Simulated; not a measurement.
# F2H3NSi: molecular dynamics

Aim: follow the molecule's vibrations and see whether its bonds hold. The start is relaxed first. Runs: 250 steps of 0.25 fs under a Nosé-Hoover thermostat at 500 K; 250 steps of 1 fs at constant energy, with velocities drawn for 700 K. SMILES of the start: N[SiH](F)F.

Method: RKS LDA/6-31G*.

## (1) The starting structure

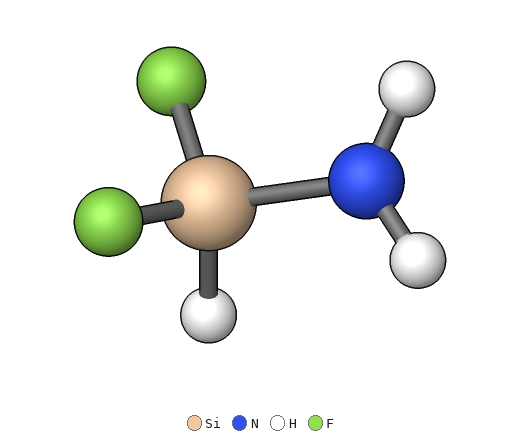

Start, viewed from a chosen angle; silicon light orange, nitrogen blue, hydrogen white, fluorine green.

Structure file:

```xyz
7

Si    0.0000    0.0000    0.0000
N     0.0000    0.0000    1.8200
H    -0.8770   -0.2713    2.3500
H     0.8770    0.2713    2.3500
F     1.4994    0.0000   -0.5295
F    -0.7489    1.2974   -0.5295
H    -0.6877   -1.1914   -0.4862
```

## (2) Relaxing the start

Contents of input.yaml:

```yaml
crystal:
  periodic: [false, false, false]
  atoms:
    - { symbol: Si, position_ang: [0.0, 0.0, 0.0] }
    - { symbol: "N", position_ang: [0.0, 0.0, 1.82] }
    - { symbol: H, position_ang: [-0.877, -0.2713, 2.35] }
    - { symbol: H, position_ang: [0.877, 0.2713, 2.35] }
    - { symbol: F, position_ang: [1.4994, 0.0, -0.5295] }
    - { symbol: F, position_ang: [-0.7489, 1.2974, -0.5295] }
    - { symbol: H, position_ang: [-0.6877, -1.1914, -0.4862] }
basis:
  gaussian: { orbitals: "6-31G*" }
hamiltonian:
  xc: lda
relax:
  f_tol: 0.02
  max_steps: 40
output:
  orbitals: {}
```

Launch:

```sh
$ dft run input.yaml --threads 1 --pin off --max-ram 2048MiB --backend cpu --events-out ev --progress --plain --runs-dir out
```

Log, shortened:

```text
Warning: RAYON_NUM_THREADS=1 ignored (pool sized by the plan → 1); use --threads N
[...]
Functional definition: SPW92
[...]
774 factors; their error is unknown
[...]
mean field -14774.47868134 eV, -542.9520770378 hartree, gradient 3.4e-5 eV, S^2 0.000000; 0 other end points of the search recorded, 0 dependent functions left out
[...]
reference -14774.47871320 eV, -542.9520782086 hartree; 21, 21 occupied and 49, 49 virtual orbitals, 774 factors
relax step   1: F+E_penalty+E_count = -14774.47868134 eV  Δ(F+E_penalty+E_count) = +0.000e0 eV  max|allowed force component| = 3.501e0 eV/Å  Δτ_max = 0.0000 Å  (25 SCF iters, accepted)
[...]
relax step   3: F+E_penalty+E_count = -14774.83071398 eV  Δ(F+E_penalty+E_count) = -7.178e-2 eV  max|allowed force component| = 3.845e-1 eV/Å  Δτ_max = 0.0481 Å  (27 SCF iters, accepted)
[...]
relax step   5: F+E_penalty+E_count = -14774.84500454 eV  Δ(F+E_penalty+E_count) = -5.983e-3 eV  max|allowed force component| = 1.173e-1 eV/Å  Δτ_max = 0.0345 Å  (27 SCF iters, accepted)
[...]
relax step   7: F+E_penalty+E_count = -14774.85291569 eV  Δ(F+E_penalty+E_count) = -4.092e-3 eV  max|allowed force component| = 2.002e-1 eV/Å  Δτ_max = 0.1053 Å  (27 SCF iters, accepted)
[...]
relax step   9: F+E_penalty+E_count = -14774.85641267 eV  Δ(F+E_penalty+E_count) = -3.497e-3 eV  max|allowed force component| = 2.427e-2 eV/Å  Δτ_max = 0.0685 Å  (26 SCF iters, accepted)
[...]
relax step  10: F+E_penalty+E_count = -14774.85602805 eV  Δ(F+E_penalty+E_count) = +3.846e-4 eV  max|allowed force component| = 7.313e-2 eV/Å  Δτ_max = 0.0306 Å  (26 SCF iters, rejected (line search))
[...]
relax step  11: F+E_penalty+E_count = -14774.85672533 eV  Δ(F+E_penalty+E_count) = -3.127e-4 eV  max|allowed force component| = 1.727e-2 eV/Å  Δτ_max = 0.0148 Å  (27 SCF iters, accepted)
774 factors; their error is unknown
[...]
mean field -14774.85672533 eV, -542.9659698981 hartree, gradient 2.5e-5 eV, S^2 0.000000; 1 other end points of the search recorded, 0 dependent functions left out
[...]
reference -14774.85675683 eV, -542.9659710559 hartree; 21, 21 occupied and 49, 49 virtual orbitals, 774 factors
Total energy: -14774.85675683 eV, -542.9659710559 hartree
Atom 0 at    -0.000497    -0.009296     0.068377 Å, force     0.002132     0.007974     0.007989 eV/Å
Atom 1 at     0.067581    -0.078668     1.756645 Å, force    -0.017268    -0.007468    -0.001248 eV/Å
Atom 2 at    -0.696741    -0.503010     2.283297 Å, force     0.011658     0.001998    -0.006809 eV/Å
Atom 3 at     0.638306     0.550145     2.322894 Å, force     0.004575     0.004658     0.002191 eV/Å
Atom 4 at     1.483463    -0.063284    -0.517272 Å, force    -0.001278    -0.001215    -0.000152 eV/Å
Atom 5 at    -0.595918     1.354028    -0.522787 Å, force     0.002155    -0.004116    -0.000226 eV/Å
Atom 6 at    -0.833394    -1.143915    -0.416353 Å, force    -0.001975    -0.001832    -0.001744 eV/Å
Dipole moment:    -0.192061    -0.112602     0.512910 e Å
```

Wall time 11 s (1 thread of Intel Xeon Platinum 8488C (Sapphire Rapids), shared host); peak memory 0.15 GiB.

Relaxation path:

```
step  energy from step 1 (eV)  largest force component (eV/Å)
   1                   0.0000                          3.5007
   2                  -0.2802                          1.9404
   3                  -0.3520                          0.3845
   4                  -0.3603                          0.1354
   5                  -0.3663                          0.1173
   6                  -0.3701                          0.3315
   7                  -0.3742                          0.2002
  8x                  -0.3383                          1.0761
   9                  -0.3777                          0.0243
 10x                  -0.3773                          0.0731
  11                  -0.3780                          0.0173
```

Step 1 is the start. 2 steps were tried and not accepted (8, 10; marked x where the table lists them).

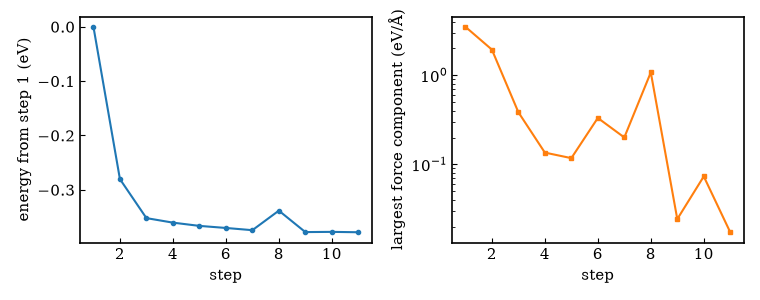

Energy and largest force along the relaxation.

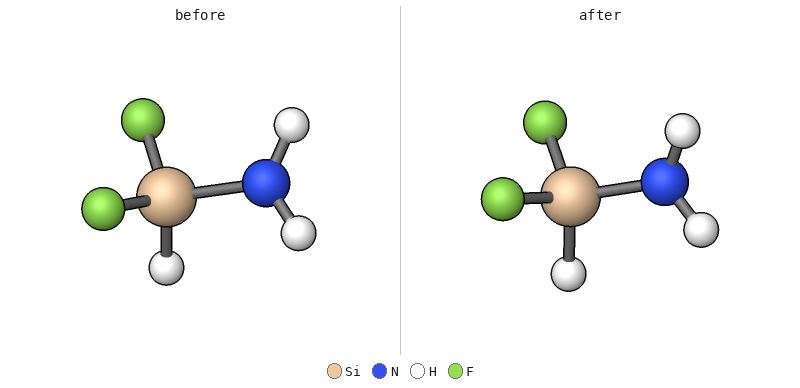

Before and after, at one scale.

After: Bond lengths: Si1–N2 1.691 Å, N2–H3 1.021 Å, N2–H4 1.021 Å, Si1–F5 1.596 Å, Si1–F6 1.601 Å, Si1–H7 1.489 Å. Angles: Si1–N2–H3 120.1°, Si1–N2–H4 123.4°, H3–N2–H4 112.9°, N2–Si1–F5 109.1°, N2–Si1–F6 114.7°, N2–Si1–H7 108.4°, F5–Si1–F6 103.8°, F5–Si1–H7 112.0°, F6–Si1–H7 108.7°.

## (3) Run 1

250 steps of 0.25 fs under a Nosé-Hoover thermostat at 500 K, from the relaxed start.

Contents of input.yaml:

```yaml
crystal:
  periodic: [false, false, false]
  atoms:
    - { symbol: Si, position_ang: [-0.000497, -0.009296, 0.068377] }
    - { symbol: "N", position_ang: [0.067581, -0.078668, 1.756645] }
    - { symbol: H, position_ang: [-0.696741, -0.50301, 2.283297] }
    - { symbol: H, position_ang: [0.638306, 0.550145, 2.322894] }
    - { symbol: F, position_ang: [1.483463, -0.063284, -0.517272] }
    - { symbol: F, position_ang: [-0.595918, 1.354028, -0.522787] }
    - { symbol: H, position_ang: [-0.833394, -1.143915, -0.416353] }
basis:
  gaussian: { orbitals: "6-31G*" }
hamiltonian:
  xc: lda
md:
  timestep: 0.25
  n_steps: 250
  ensemble: nvt_nose_hoover
  temperature: 500.0
  initial_velocities: maxwell_boltzmann
  seed: 217277
```

Launch:

```sh
$ dft run input.yaml --threads 1 --pin off --max-ram 2048MiB --backend cpu --events-out ev --progress --plain --runs-dir out
```

Log, shortened:

```text
Warning: RAYON_NUM_THREADS=1 ignored (pool sized by the plan → 1); use --threads N
[...]
[... 1 set-up line as earlier in the session ...]
[...]
774 factors; their error is unknown
[...]
mean field -14774.85672623 eV, -542.9659699315 hartree, gradient 3.0e-5 eV, S^2 0.000000; 0 other end points of the search recorded, 0 dependent functions left out
[...]
reference -14774.85675758 eV, -542.9659710833 hartree; 21, 21 occupied and 49, 49 virtual orbitals, 774 factors
md step     0: t =     0.00 fs  T =   500.0 K  F+E_penalty+E_count = -14774.85672623 eV  E_kin = 0.323150 eV  conserved = -14774.53357624 eV  (25 SCF iters)
[...]
md step    19: t =     4.75 fs  T =   321.7 K  F+E_penalty+E_count = -14774.74127822 eV  E_kin = 0.207888 eV  conserved = -14774.53348013 eV  (29 SCF iters)
[...]
md step    38: t =     9.50 fs  T =   196.2 K  F+E_penalty+E_count = -14774.65990794 eV  E_kin = 0.126783 eV  conserved = -14774.53348985 eV  (29 SCF iters)
[...]
md step    57: t =    14.25 fs  T =   284.9 K  F+E_penalty+E_count = -14774.71648333 eV  E_kin = 0.184108 eV  conserved = -14774.53341740 eV  (29 SCF iters)
[...]
md step    74: t =    18.50 fs  T =   391.1 K  F+E_penalty+E_count = -14774.78385644 eV  E_kin = 0.252744 eV  conserved = -14774.53349824 eV  (29 SCF iters)
md step    75: t =    18.75 fs  T =   397.2 K  F+E_penalty+E_count = -14774.78771504 eV  E_kin = 0.256704 eV  conserved = -14774.53351186 eV  (29 SCF iters)
```

## (4) The log goes on: dynamics from the start

The log, continued, shortened:

```text
md step    76: t =    19.00 fs  T =   397.2 K  F+E_penalty+E_count = -14774.78758469 eV  E_kin = 0.256706 eV  conserved = -14774.53349649 eV  (29 SCF iters)
[...]
md step   100: t =    25.00 fs  T =   163.8 K  F+E_penalty+E_count = -14774.63410652 eV  E_kin = 0.105891 eV  conserved = -14774.53318005 eV  (28 SCF iters)
[...]
md step   124: t =    31.00 fs  T =   205.7 K  F+E_penalty+E_count = -14774.65952909 eV  E_kin = 0.132949 eV  conserved = -14774.53317247 eV  (29 SCF iters)
[...]
md step   148: t =    37.00 fs  T =   341.1 K  F+E_penalty+E_count = -14774.74322950 eV  E_kin = 0.220472 eV  conserved = -14774.53349457 eV  (29 SCF iters)
[...]
md step   171: t =    42.75 fs  T =   226.9 K  F+E_penalty+E_count = -14774.66569042 eV  E_kin = 0.146615 eV  conserved = -14774.53333311 eV  (29 SCF iters)
md step   172: t =    43.00 fs  T =   217.1 K  F+E_penalty+E_count = -14774.65920571 eV  E_kin = 0.140335 eV  conserved = -14774.53328735 eV  (29 SCF iters)
```

## (5) The output, continued: dynamics from the start

Output, continued, shortened:

```text
md step   173: t =    43.25 fs  T =   206.4 K  F+E_penalty+E_count = -14774.65205623 eV  E_kin = 0.133392 eV  conserved = -14774.53323449 eV  (29 SCF iters)
[...]
md step   192: t =    48.00 fs  T =   245.9 K  F+E_penalty+E_count = -14774.67394170 eV  E_kin = 0.158937 eV  conserved = -14774.53312619 eV  (29 SCF iters)
[...]
md step   211: t =    52.75 fs  T =   317.4 K  F+E_penalty+E_count = -14774.71509759 eV  E_kin = 0.205130 eV  conserved = -14774.53315509 eV  (29 SCF iters)
[...]
md step   230: t =    57.50 fs  T =   177.3 K  F+E_penalty+E_count = -14774.61904578 eV  E_kin = 0.114595 eV  conserved = -14774.53301785 eV  (28 SCF iters)
[...]
md step   249: t =    62.25 fs  T =   156.8 K  F+E_penalty+E_count = -14774.60254373 eV  E_kin = 0.101357 eV  conserved = -14774.53306916 eV  (27 SCF iters)
[...]
md step   250: t =    62.50 fs  T =   156.9 K  F+E_penalty+E_count = -14774.60239329 eV  E_kin = 0.101418 eV  conserved = -14774.53302879 eV  (26 SCF iters)
Total energy: -14774.60242448 eV, -542.9566245144 hartree
Atom 0 at    -0.021488     0.022706     0.030395 Å, force     1.510287    -1.825729     1.951915 eV/Å
Atom 1 at     0.100861    -0.095266     1.776308 Å, force    -2.552951    -0.562429    -0.232600 eV/Å
Atom 2 at    -0.690293    -0.241176     2.490917 Å, force     1.118960     0.213025    -1.760082 eV/Å
Atom 3 at     0.886565     0.226744     2.298272 Å, force     1.201865     0.482854     0.174499 eV/Å
Atom 4 at     1.508308    -0.084428    -0.467006 Å, force    -0.488769     0.325729     0.166484 eV/Å
Atom 5 at    -0.632557     1.341545    -0.531111 Å, force    -0.533852     1.351683    -0.466227 eV/Å
Atom 6 at    -0.743408    -1.109561    -0.604847 Å, force    -0.255539     0.014867     0.166012 eV/Å
Dipole moment:    -0.192303    -0.058312     0.469706 e Å
```

Run time: 3.2 min. Hardware: 1 thread of Intel Xeon Platinum 8488C (Sapphire Rapids), shared host; peak memory 0.13 GiB.

## (6) What the atoms did

The trajectory, every 13 steps (energies from step 0):

```
time (fs)  T (K)  potential energy change (meV/atom)  conserved energy change (meV/atom)
      0.0    500                                 0.0                                0.00
      3.2    319                                16.8                                0.06
      6.5    158                                31.6                                0.07
      9.8    192                                28.5                                0.02
     13.0    214                                26.5                                0.04
     16.2    259                                22.5                                0.07
     19.5    381                                11.4                                0.03
     22.8    306                                18.5                                0.03
     26.0    106                                37.2                                0.08
     29.2    153                                32.9                                0.06
     32.5    334                                16.4                                0.02
     35.8    293                                20.6                                0.06
     39.0    204                                29.2                                0.07
     42.2    239                                26.1                                0.03
     45.5    239                                26.4                                0.05
     48.8    230                                27.7                                0.08
     52.0    354                                16.7                                0.04
     55.2    354                                17.2                                0.02
     58.5    136                                37.9                                0.08
     61.8    167                                35.3                                0.06
     62.5    157                                36.3                                0.08
```

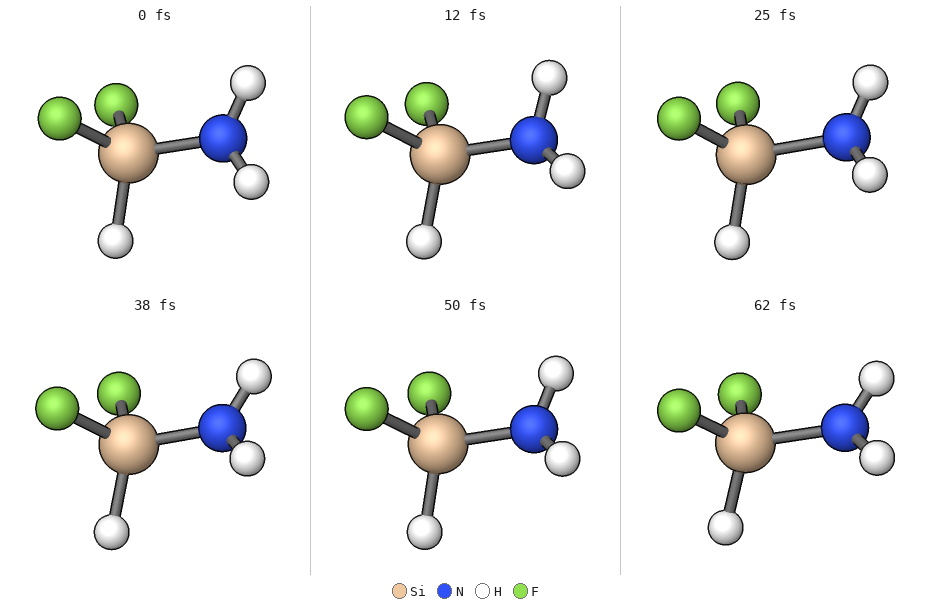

The system at six times, viewed from a chosen angle. Sticks join atoms within a bonding distance in each frame.

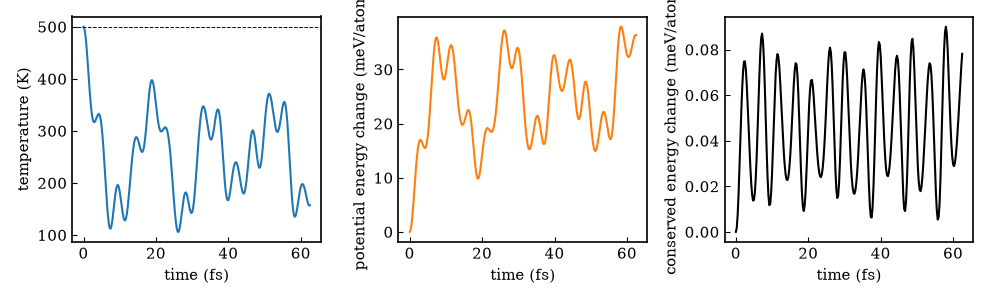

Traces against time; each panel has its own scale. The dashed line is the set temperature.

## (7) Snapshots as a file

Positions (Å) and forces (eV/Å):

```xyz
7
time_fs=7.8 T=118 dE=0.2474
Si   -0.002   -0.032    0.096   -1.057    1.452   -2.522
N     0.074   -0.106    1.747   -1.603   -1.408    0.512
H    -0.678   -0.455    2.388    0.908    0.537   -0.698
H     0.705    0.559    2.099    1.148    1.222    1.477
F     1.482   -0.050   -0.509   -0.140   -0.039    0.248
F    -0.601    1.392   -0.558    0.713   -1.766    0.986
H    -0.839   -1.145   -0.433    0.032    0.002   -0.004
7
time_fs=15.5 T=271 dE=0.1497
Si   -0.021   -0.027    0.080   -0.358    1.108   -1.082
N     0.096   -0.123    1.758   -1.331   -0.487    1.129
H    -0.639   -0.342    2.487    0.681    0.085   -1.410
H     0.734    0.524    2.180    0.888    0.648    0.404
F     1.476   -0.038   -0.493   -0.173   -0.106    0.200
F    -0.588    1.381   -0.566    0.337   -1.254    0.756
H    -0.835   -1.150   -0.453   -0.044    0.005    0.003
7
time_fs=23.5 T=286 dE=0.1431
Si   -0.045   -0.003    0.044    1.418   -1.446    2.162
N     0.130   -0.121    1.787   -0.742    0.216   -0.821
H    -0.719   -0.313    2.363    0.782    0.220   -0.363
H     0.840    0.453    2.282   -0.554   -0.351   -0.342
F     1.465   -0.029   -0.472    0.070   -0.189   -0.144
F    -0.565    1.337   -0.554   -0.904    1.453   -0.541
H    -0.854   -1.144   -0.469   -0.069    0.098    0.049
7
time_fs=31.2 T=231 dE=0.1812
Si   -0.043   -0.003    0.048    1.140   -1.156    1.782
N     0.140   -0.116    1.761    1.151    0.712   -0.733
H    -0.714   -0.269    2.258   -0.711   -0.139    0.914
H     0.897    0.367    2.329   -1.216   -0.647   -0.978
F     1.457   -0.026   -0.455    0.551   -0.297   -0.458
F    -0.568    1.331   -0.555   -0.912    1.573   -0.579
H    -0.912   -1.098   -0.460   -0.004   -0.045    0.052
7
time_fs=39.0 T=204 dE=0.2042
Si   -0.022   -0.024    0.082   -0.928    1.458   -2.216
N     0.122   -0.115    1.706    2.287    0.657    1.892
H    -0.646   -0.228    2.303   -1.831   -0.435    1.110
H     0.901    0.301    2.275   -0.585   -0.361   -0.966
F     1.465   -0.033   -0.451    0.601   -0.321   -0.396
F    -0.596    1.366   -0.570    0.277   -0.880    0.584
H    -0.961   -1.067   -0.420    0.179   -0.117   -0.009
7
time_fs=47.0 T=297 dE=0.1483
Si   -0.016   -0.019    0.079   -0.921    1.314   -1.613
N     0.099   -0.114    1.732    1.102    0.230   -0.337
H    -0.671   -0.260    2.352   -0.479   -0.023    0.792
H     0.978    0.270    2.086   -0.255   -0.013    0.633
F     1.490   -0.049   -0.459   -0.151   -0.139    0.021
F    -0.618    1.380   -0.570    0.595   -1.327    0.719
H    -0.920   -1.101   -0.395    0.108   -0.043   -0.215
7
time_fs=54.8 T=337 dE=0.1310
Si   -0.027    0.010    0.043    0.885   -0.932    1.271
N     0.095   -0.109    1.775   -1.538   -0.331   -0.943
H    -0.650   -0.260    2.495    0.645    0.181   -1.035
H     0.938    0.238    2.177    1.019    0.461    0.581
F     1.511   -0.069   -0.467   -0.872    0.168    0.274
F    -0.624    1.357   -0.550   -0.092    0.255   -0.064
H    -0.816   -1.147   -0.475   -0.047    0.198   -0.084
7
time_fs=62.5 T=157 dE=0.2543
Si   -0.021    0.023    0.030    1.510   -1.826    1.952
N     0.101   -0.095    1.776   -2.553   -0.562   -0.233
H    -0.690   -0.241    2.491    1.119    0.213   -1.760
H     0.887    0.227    2.298    1.202    0.483    0.174
F     1.508   -0.084   -0.467   -0.489    0.326    0.167
F    -0.633    1.341   -0.531   -0.534    1.352   -0.466
H    -0.743   -1.110   -0.605   -0.256    0.015    0.166
```

On run 1: Against a set 500 K the second half averages 260 K with a spread of 67 K; 25 meV/atom has gone into potential energy, and a thermostat that acts over some 100 fs has not made it up in 62 fs. The conserved energy strays from its start by at most 0.09 meV/atom, 0.4 % of the mean kinetic energy, so a step of 0.25 fs is short enough over this time. The bonds all hold.

## (8) Run 2

250 steps of 1 fs at constant energy, with velocities drawn for 700 K, starting from the last frame of an earlier run, with new velocities. H is given a mass of 2.014 u.

Contents of input.yaml:

```yaml
crystal:
  periodic: [false, false, false]
  atoms:
    - { symbol: Si, position_ang: [-0.021488, 0.022706, 0.030395] }
    - { symbol: "N", position_ang: [0.100861, -0.095266, 1.776308] }
    - { symbol: H, position_ang: [-0.690293, -0.241176, 2.490917] }
    - { symbol: H, position_ang: [0.886565, 0.226744, 2.298272] }
    - { symbol: F, position_ang: [1.508308, -0.084428, -0.467006] }
    - { symbol: F, position_ang: [-0.632557, 1.341545, -0.531111] }
    - { symbol: H, position_ang: [-0.743408, -1.109561, -0.604847] }
basis:
  gaussian: { orbitals: "6-31G*" }
hamiltonian:
  xc: lda
md:
  timestep: 1.0
  n_steps: 250
  ensemble: nve
  temperature: 700.0
  initial_velocities: maxwell_boltzmann
  seed: 741908
  masses: [{ species: H, mass: 2.014 }]
```

Launch:

```sh
$ dft run input.yaml --threads 1 --pin off --max-ram 2048MiB --backend cpu --events-out ev --progress --plain --runs-dir out
```

Log, shortened:

```text
Warning: RAYON_NUM_THREADS=1 ignored (pool sized by the plan → 1); use --threads N
[...]
[... 1 set-up line as earlier in the session ...]
[...]
774 factors; their error is unknown
[...]
mean field -14774.60238549 eV, -542.9566230814 hartree, gradient 2.9e-5 eV, S^2 0.000000; 0 other end points of the search recorded, 0 dependent functions left out
[...]
reference -14774.60241661 eV, -542.9566242251 hartree; 21, 21 occupied and 49, 49 virtual orbitals, 774 factors
md step     0: t =     0.00 fs  T =   700.0 K  F+E_penalty+E_count = -14774.60238549 eV  E_kin = 0.452410 eV  conserved = -14774.14997549 eV  (25 SCF iters)
[...]
md step    19: t =    19.00 fs  T =   574.3 K  F+E_penalty+E_count = -14774.51951843 eV  E_kin = 0.371141 eV  conserved = -14774.14837703 eV  (28 SCF iters)
[...]
md step    38: t =    38.00 fs  T =   460.4 K  F+E_penalty+E_count = -14774.44468468 eV  E_kin = 0.297551 eV  conserved = -14774.14713359 eV  (28 SCF iters)
[...]
md step    57: t =    57.00 fs  T =   392.4 K  F+E_penalty+E_count = -14774.39924853 eV  E_kin = 0.253639 eV  conserved = -14774.14560946 eV  (27 SCF iters)
[...]
md step    74: t =    74.00 fs  T =   545.3 K  F+E_penalty+E_count = -14774.50119742 eV  E_kin = 0.352406 eV  conserved = -14774.14879142 eV  (28 SCF iters)
md step    75: t =    75.00 fs  T =   426.0 K  F+E_penalty+E_count = -14774.42242902 eV  E_kin = 0.275302 eV  conserved = -14774.14712701 eV  (28 SCF iters)
```

## (9) More of the same log: dynamics from the last frame of an earlier run

The log, continued, shortened:

```text
md step    76: t =    76.00 fs  T =   366.3 K  F+E_penalty+E_count = -14774.38393843 eV  E_kin = 0.236734 eV  conserved = -14774.14720410 eV  (26 SCF iters)
[...]
md step   100: t =   100.00 fs  T =   520.4 K  F+E_penalty+E_count = -14774.48342345 eV  E_kin = 0.336321 eV  conserved = -14774.14710274 eV  (28 SCF iters)
[...]
md step   124: t =   124.00 fs  T =   659.8 K  F+E_penalty+E_count = -14774.57942592 eV  E_kin = 0.426427 eV  conserved = -14774.15299873 eV  (27 SCF iters)
[...]
md step   148: t =   148.00 fs  T =   579.2 K  F+E_penalty+E_count = -14774.52781990 eV  E_kin = 0.374327 eV  conserved = -14774.15349312 eV  (28 SCF iters)
[...]
md step   171: t =   171.00 fs  T =   442.7 K  F+E_penalty+E_count = -14774.43266921 eV  E_kin = 0.286148 eV  conserved = -14774.14652122 eV  (27 SCF iters)
md step   172: t =   172.00 fs  T =   491.4 K  F+E_penalty+E_count = -14774.46494398 eV  E_kin = 0.317573 eV  conserved = -14774.14737104 eV  (26 SCF iters)
```

(Continued in part 2 of 2.)
